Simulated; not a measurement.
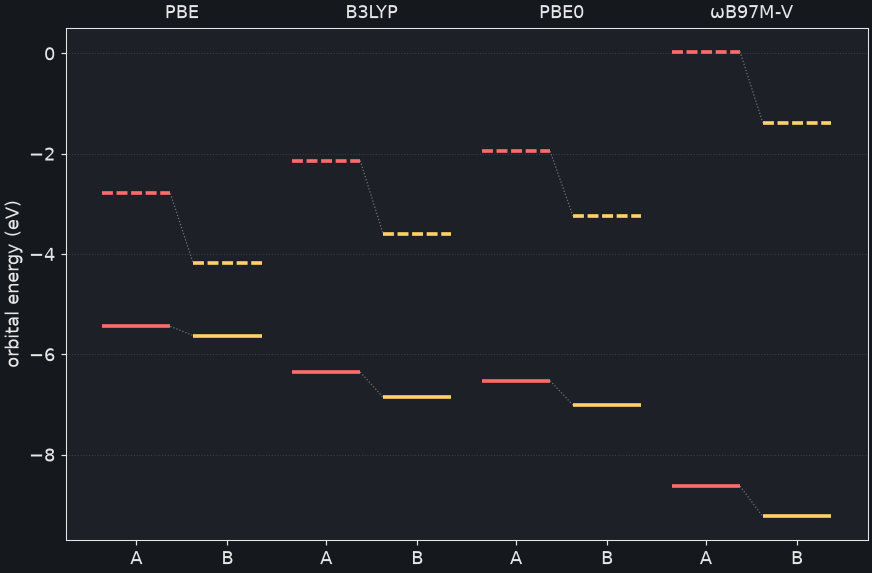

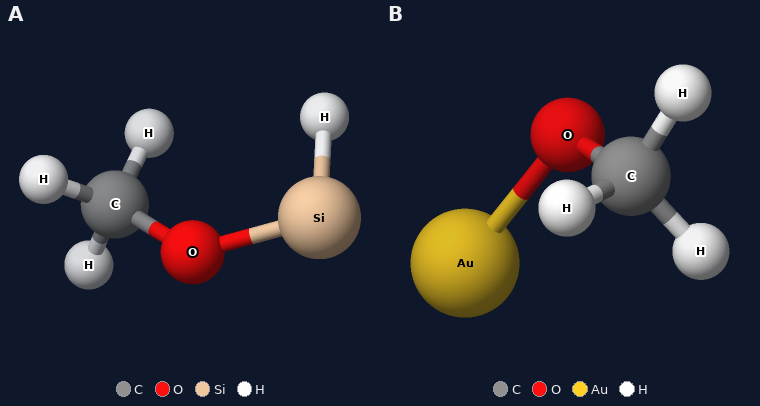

One change: A, CH₄OSi (SMILES CO[SiH]), becomes B, CH₃AuO (SMILES C[O][Au]). SiH on O is replaced by Au. HOMO (solid) and LUMO (dashed) computed in def2-TZVPP at PBE0-D4/def2-TZVP geometries, both minima by their frequencies, gas phase. Empty levels above zero depend strongly on the basis.

Q: What does the change do to HOMO and LUMO?

A: PBE: the HOMO falls by 0.18 eV, the LUMO falls by 1.39 eV, and the separation goes from 2.65 to 1.44 eV. B3LYP: the HOMO falls by 0.50 eV, the LUMO falls by 1.45 eV, and the separation goes from 4.22 to 3.26 eV. PBE0: the HOMO falls by 0.48 eV, the LUMO falls by 1.29 eV, and the separation goes from 4.58 to 3.77 eV. ωB97M-V: the HOMO falls by 0.60 eV, the LUMO falls by 1.42 eV, and the separation goes from 8.66 to 7.85 eV.

Q: Do the functionals agree on the effect?

A: They agree on the direction for both levels; the HOMO shift lies between −0.60 and −0.18 eV and the LUMO shift between −1.45 and −1.29 eV, while the separations themselves differ by up to 6.4 eV between functionals.

Caveats: core potentials past krypton; spin-orbit coupling is left out, and with Au it can shift these values.
